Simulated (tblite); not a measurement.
# Geometry relaxation of C2H5P

- system: C2H5P (1-phosphapropene), SMILES CC=P
- method: GFN2-xTB geometry optimisation, gas phase (tblite 0.8.0)

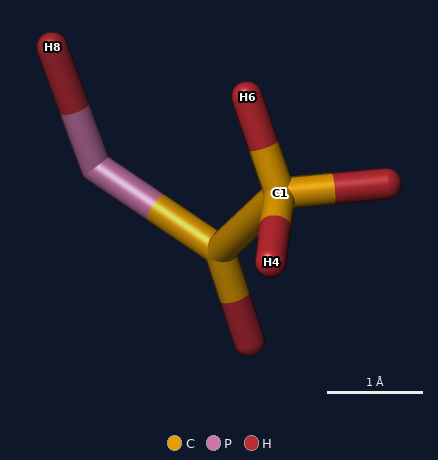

*The input geometry (stick view, seen at a tilt; atoms are numbered from 1 in the order of the input).*

Bond lengths as drawn: C–C 1.48 Å, C–H 1.08 to 1.13 Å, C–P 1.70 Å and H–P 1.44 Å.

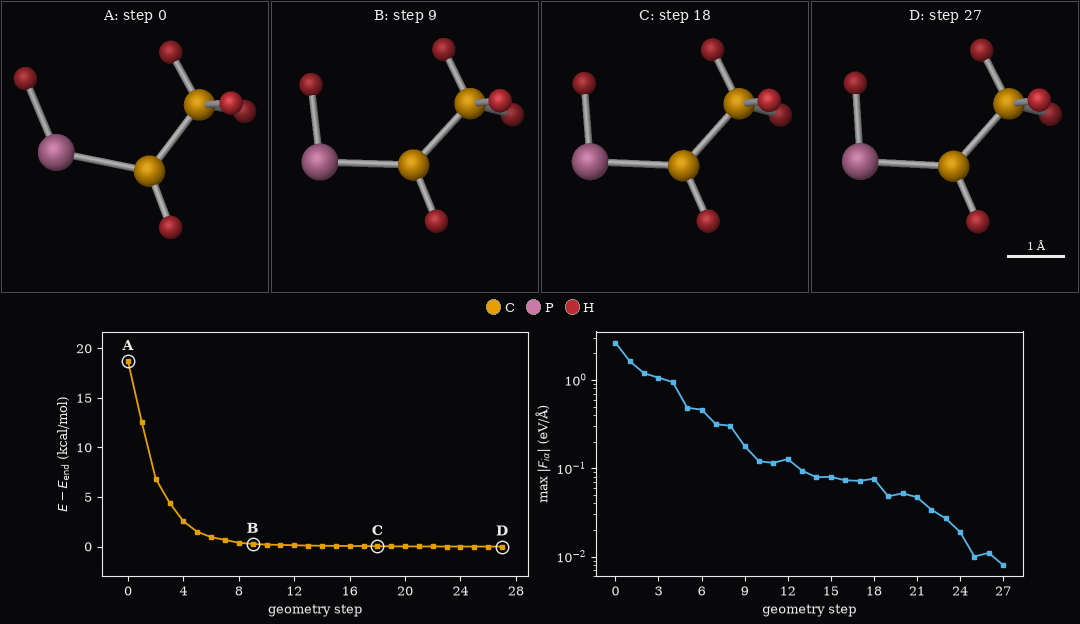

*Frames of the relaxation (ball-and-stick view, seen on its broad side) above the curves, on which the letters mark them (steps are counted from 0).*

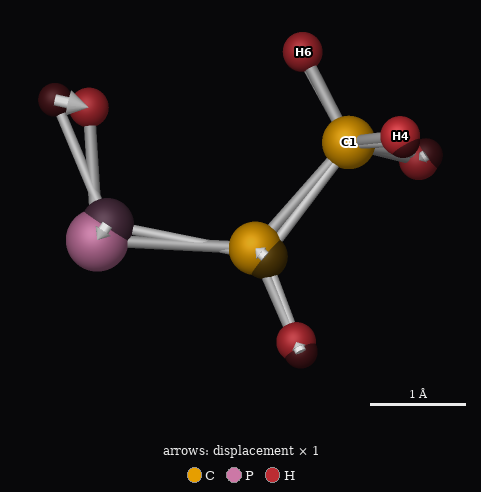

*Start (faint) and end (solid) with the displacements as white arrows, at true length (ball-and-stick view, seen on its broad side). The two geometries are laid on each other by the best rigid fit.*

After 27 geometry steps the energy has fallen by 18.7 kcal/mol. Largest force component: 2.6 eV/Å at the start, 0.008 eV/Å at the end. The atom that moves furthest after the best rigid fit is H8 (0.37 Å). Largest moves by element: H 0.37 Å, P 0.19 Å, C 0.13 Å. Among the contacts that change: C1–H5 1.128 → 1.091 Å, P3–H8 1.437 → 1.407 Å, C2–P3 1.697 → 1.670 Å, C1–C2 1.482 → 1.487 Å. Among the angles that change: C2–P3–H8 124.3° → 97.0°, C1–C2–P3 115.4° → 128.1°, C1–C2–H7 122.4° → 115.1°. (Atoms are counted from 1 in the order of the input.)

The input and output of the run follow.

**Input file**
```
{"job": {"kind": "relax", "xc": "GFN2-xTB", "basis": "xTB"}, "charge": 0, "multiplicity": 1}
C     -0.790000    -0.313100     0.073500
C      0.158400     0.817900    -0.054500
P      1.798100     0.387200    -0.136100
H     -1.338700    -0.180500     1.012300
H     -1.597000    -0.272800    -0.713500
H     -0.328100    -1.301800    -0.053700
H     -0.166200     1.847700    -0.051300
H      2.281700    -0.965800    -0.125900
```

The first line tells a small driver script what to run in tblite; the rest is the geometry in Å.

Launched with:
```bash
OMP_NUM_THREADS=1 python <driver script> task.json out
```

**Output**
```
step      E/eV     max force
  0    -252.23678    2.964
  1    -252.50429    2.130
  2    -252.75099    1.342
  3    -252.85624    1.294
  4    -252.93767    1.052
  5    -252.98366    0.567
  6    -253.00695    0.543
  7    -253.01933    0.355
  8    -253.03160    0.328
  9    -253.03680    0.196
 10    -253.03963    0.129
 11    -253.04102    0.116
 12    -253.04260    0.130
 13    -253.04400    0.113
 14    -253.04488    0.094
 15    -253.04534    0.082
 16    -253.04576    0.074
 17    -253.04634    0.080
 18    -253.04696    0.088
 19    -253.04738    0.066
 20    -253.04763    0.053
 21    -253.04782    0.054
 22    -253.04801    0.053
 23    -253.04816    0.034
 24    -253.04823    0.021
 25    -253.04826    0.012
 26    -253.04827    0.011
 27    -253.04828    0.009
```

**Trajectory as extended XYZ (Å, eV, eV/Å), 13 of the 28 frames kept, from step=0 to step=27**
```
8
Properties=species:S:1:pos:R:3:forces:R:3 step=0 energy=-252.23678
C    -0.7900   -0.3131    0.0735   -1.9650   0.1900  -0.7800
C     0.1584    0.8179   -0.0545    1.3210  -2.4070  -0.1270
P     1.7981    0.3872   -0.1361    1.3230   2.6460  -0.1790
H    -1.3387   -0.1805    1.0123    0.1270  -0.5130   0.0550
H    -1.5970   -0.2728   -0.7135    0.5860   0.1120   0.4740
H    -0.3281   -1.3018   -0.0537   -0.0730   0.4550   0.4740
H    -0.1662    1.8477   -0.0513    0.2270  -0.2260  -0.0100
H     2.2817   -0.9658   -0.1259   -1.5470  -0.2580   0.0920
8
Properties=species:S:1:pos:R:3:forces:R:3 step=2 energy=-252.75099
C    -0.8470   -0.3150    0.0512    1.0120  -0.1160   0.5830
C     0.1989    0.7395   -0.0609    0.3960   0.2880  -0.1180
P     1.8677    0.4940   -0.1439    0.2140   0.2030  -0.0180
H    -1.3361   -0.2034    1.0170   -0.1030  -0.2190   0.0710
H    -1.5861   -0.2646   -0.7073   -0.6680   0.2420  -0.7280
H    -0.3381   -1.2786   -0.0310   -0.3010  -0.0660   0.2330
H    -0.1464    1.8120   -0.0522    0.4820  -1.1900  -0.0400
H     2.2054   -0.9651   -0.1220   -1.0320   0.8580   0.0170
8
Properties=species:S:1:pos:R:3:forces:R:3 step=4 energy=-252.93767
C    -0.8390   -0.3158    0.0559    0.4340   0.0220  -0.0410
C     0.2419    0.7083   -0.0689   -0.0200   0.1980   0.0390
P     1.9128    0.5549   -0.1492   -0.1620  -0.7510   0.0050
H    -1.3393   -0.2258    1.0231    0.0200   0.0360  -0.0910
H    -1.6008   -0.2479   -0.7284    0.2210   0.1800   0.1150
H    -0.3561   -1.2779   -0.0074   -0.1270  -0.5290   0.0390
H    -0.1134    1.7392   -0.0551    0.0970  -0.1030  -0.0540
H     2.1121   -0.9161   -0.1191   -0.4620   0.9450  -0.0110
8
Properties=species:S:1:pos:R:3:forces:R:3 step=7 energy=-253.01933
C    -0.8132   -0.3241    0.0554   -0.0010  -0.1790   0.0140
C     0.2593    0.6986   -0.0681   -0.0620   0.0190   0.0600
P     1.9222    0.5433   -0.1521   -0.0520   0.3150  -0.0320
H    -1.3345   -0.2303    1.0147    0.1190   0.0770  -0.0840
H    -1.5816   -0.2270   -0.7240    0.3050   0.0760   0.1030
H    -0.3747   -1.3151    0.0041   -0.0760  -0.2130  -0.0370
H    -0.0975    1.7172   -0.0608   -0.0690   0.2180  -0.0380
H     2.0382   -0.8437   -0.1183   -0.1660  -0.3130   0.0140
8
Properties=species:S:1:pos:R:3:forces:R:3 step=9 energy=-253.03680
C    -0.8019   -0.3387    0.0573    0.1540   0.0370   0.0840
C     0.2565    0.7010   -0.0631    0.0040   0.1690   0.0250
P     1.9185    0.5523   -0.1548   -0.0150   0.1050  -0.0230
H    -1.3248   -0.2249    1.0068    0.0290  -0.0090   0.1070
H    -1.5552   -0.2162   -0.7164   -0.0010   0.0090  -0.1780
H    -0.3847   -1.3414    0.0034   -0.0030  -0.0240  -0.0160
H    -0.1001    1.7293   -0.0650   -0.0760  -0.1140  -0.0090
H     2.0098   -0.8427   -0.1173   -0.0930  -0.1720   0.0100
8
Properties=species:S:1:pos:R:3:forces:R:3 step=11 energy=-253.04102
C    -0.7935   -0.3408    0.0602   -0.0180   0.0580  -0.0080
C     0.2575    0.7067   -0.0603    0.0280   0.0120   0.0180
P     1.9180    0.5585   -0.1570    0.0290  -0.1070  -0.0180
H    -1.3198   -0.2243    1.0093    0.0390  -0.0300   0.0520
H    -1.5447   -0.2123   -0.7212    0.0590  -0.0230  -0.0540
H    -0.3879   -1.3504    0.0030    0.0370   0.0860   0.0010
H    -0.1055    1.7286   -0.0668   -0.1150  -0.0110   0.0030
H     1.9939   -0.8472   -0.1165   -0.0590   0.0140   0.0060
8
Properties=species:S:1:pos:R:3:forces:R:3 step=14 energy=-253.04488
C    -0.7884   -0.3357    0.0626   -0.0260  -0.0140  -0.0190
C     0.2606    0.7140   -0.0556   -0.0200  -0.0400  -0.0060
P     1.9198    0.5518   -0.1613   -0.0240  -0.0330  -0.0060
H    -1.3104   -0.2273    1.0170    0.0000  -0.0050  -0.0590
H    -1.5286   -0.2121   -0.7320    0.0250   0.0040   0.0610
H    -0.3837   -1.3449    0.0026    0.0790   0.0500   0.0120
H    -0.1249    1.7269   -0.0676    0.0110   0.0320   0.0100
H     1.9739   -0.8538   -0.1149   -0.0450   0.0060   0.0050
8
Properties=species:S:1:pos:R:3:forces:R:3 step=16 energy=-253.04576
C    -0.7879   -0.3352    0.0623    0.0450  -0.0080   0.0100
C     0.2597    0.7142   -0.0549   -0.0180   0.0390  -0.0110
P     1.9185    0.5478   -0.1626   -0.0270   0.0330  -0.0040
H    -1.3086   -0.2284    1.0154   -0.0350   0.0000  -0.0090
H    -1.5243   -0.2120   -0.7314   -0.0460   0.0020  -0.0060
H    -0.3773   -1.3404    0.0032    0.0730  -0.0120   0.0050
H    -0.1285    1.7279   -0.0670    0.0490  -0.0100   0.0090
H     1.9665   -0.8551   -0.1142   -0.0400  -0.0440   0.0050
8
Properties=species:S:1:pos:R:3:forces:R:3 step=18 energy=-253.04696
C    -0.7847   -0.3353    0.0621    0.0430   0.0040   0.0170
C     0.2574    0.7167   -0.0549    0.0100   0.0760  -0.0040
P     1.9145    0.5438   -0.1649    0.0140   0.0280  -0.0020
H    -1.3090   -0.2302    1.0119   -0.0400  -0.0100   0.0430
H    -1.5212   -0.2119   -0.7300   -0.0620  -0.0320  -0.0530
H    -0.3611   -1.3345    0.0047    0.0220  -0.0430  -0.0050
H    -0.1297    1.7300   -0.0653    0.0400   0.0090   0.0050
H     1.9519   -0.8599   -0.1127   -0.0270  -0.0310  -0.0010
8
Properties=species:S:1:pos:R:3:forces:R:3 step=20 energy=-253.04763
C    -0.7820   -0.3350    0.0623   -0.0140   0.0080  -0.0010
C     0.2567    0.7208   -0.0550    0.0130   0.0130   0.0050
P     1.9131    0.5423   -0.1665    0.0210  -0.0120   0.0020
H    -1.3108   -0.2320    1.0115   -0.0020  -0.0180   0.0100
H    -1.5213   -0.2140   -0.7309    0.0020  -0.0520  -0.0070
H    -0.3502   -1.3324    0.0054   -0.0230   0.0000  -0.0040
H    -0.1288    1.7330   -0.0640    0.0160   0.0480   0.0020
H     1.9413   -0.8640   -0.1120   -0.0140   0.0130  -0.0060
8
Properties=species:S:1:pos:R:3:forces:R:3 step=22 energy=-253.04801
C    -0.7813   -0.3343    0.0625   -0.0190   0.0080  -0.0080
C     0.2574    0.7241   -0.0547   -0.0070  -0.0220   0.0050
P     1.9140    0.5415   -0.1669   -0.0110  -0.0120   0.0050
H    -1.3120   -0.2340    1.0122    0.0210  -0.0110  -0.0230
H    -1.5219   -0.2189   -0.7321    0.0340  -0.0340   0.0220
H    -0.3475   -1.3320    0.0054   -0.0250   0.0320   0.0040
H    -0.1264    1.7375   -0.0633    0.0140   0.0230   0.0020
H     1.9360   -0.8650   -0.1122   -0.0060   0.0150  -0.0080
8
Properties=species:S:1:pos:R:3:forces:R:3 step=25 energy=-253.04826
C    -0.7809   -0.3332    0.0624    0.0030   0.0010   0.0010
C     0.2568    0.7260   -0.0542   -0.0060   0.0010  -0.0010
P     1.9131    0.5401   -0.1669   -0.0090   0.0050   0.0050
H    -1.3117   -0.2362    1.0113    0.0030   0.0070   0.0020
H    -1.5204   -0.2248   -0.7322    0.0010  -0.0010  -0.0100
H    -0.3459   -1.3293    0.0059    0.0020   0.0000   0.0070
H    -0.1234    1.7416   -0.0624    0.0060  -0.0090   0.0040
H     1.9305   -0.8654   -0.1130    0.0000  -0.0030  -0.0070
8
Properties=species:S:1:pos:R:3:forces:R:3 step=27 energy=-253.04828
C    -0.7809   -0.3331    0.0624   -0.0040  -0.0030  -0.0010
C     0.2564    0.7260   -0.0542    0.0020   0.0000  -0.0010
P     1.9124    0.5402   -0.1666    0.0040  -0.0020   0.0030
H    -1.3114   -0.2359    1.0112   -0.0030   0.0070   0.0040
H    -1.5200   -0.2252   -0.7327   -0.0010  -0.0010  -0.0080
H    -0.3457   -1.3290    0.0064    0.0040  -0.0060   0.0060
H    -0.1230    1.7414   -0.0621   -0.0020   0.0030   0.0040
H     1.9303   -0.8656   -0.1135    0.0000   0.0010  -0.0070
```

**Results in brief**

```tsv
quantity	value
outcome	converged
total energy	−253.0483 eV
hardware	1 CPU thread, shared host
peak memory	0.19 GiB
```

Timing: the GFN2-xTB geometry optimisation behind this (8 atoms in its input) needed 0.05 s of wall time on one thread of AMD EPYC 9B45. The machine was shared with other jobs.
